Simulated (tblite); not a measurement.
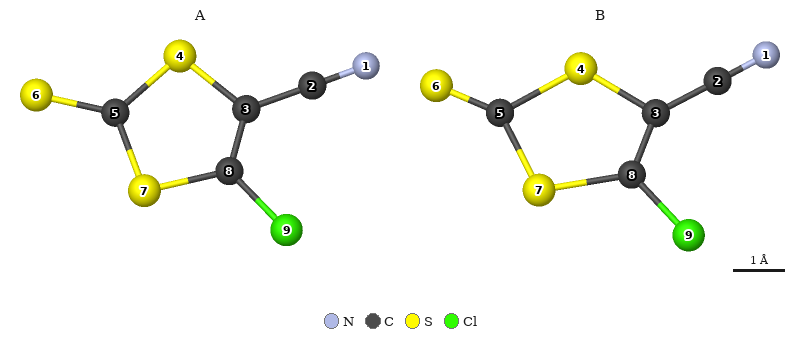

Two geometries of C4NS3Cl, drawn at one scale. One is the start of a relaxation, the other its converged end. Style: ball-and-stick. Shown at a tilt.

Method: GFN2-xTB geometry optimisation, gas phase (tblite). 

**Which geometry has the lower energy?**

Structure A is the relaxed one. Over 32 geometry steps the energy falls by 59.2 kcal/mol. The atom that moves furthest after the best rigid fit is C5 (0.30 Å). By element the largest moves are C 0.30 Å, S 0.27 Å, N 0.23 Å, Cl 0.12 Å. Among the contacts that change: C5–S6 1.405 → 1.623 Å, S7–C8 1.876 → 1.740 Å, S4–C5 1.859 → 1.752 Å, C5–S7 1.826 → 1.767 Å. Bond angles that change, for instance: C3–S4–C5 117.2° → 96.5°, S4–C5–S7 94.5° → 113.4°, S6–C5–S7 140.5° → 123.4°.

Time and hardware: the GFN2-xTB geometry optimisation behind this (9 atoms in its input) took 0.47 s on one thread of Arm Neoverse N1, with a peak memory of 0.18 GiB. The host was shared with other jobs, which can slow a run.
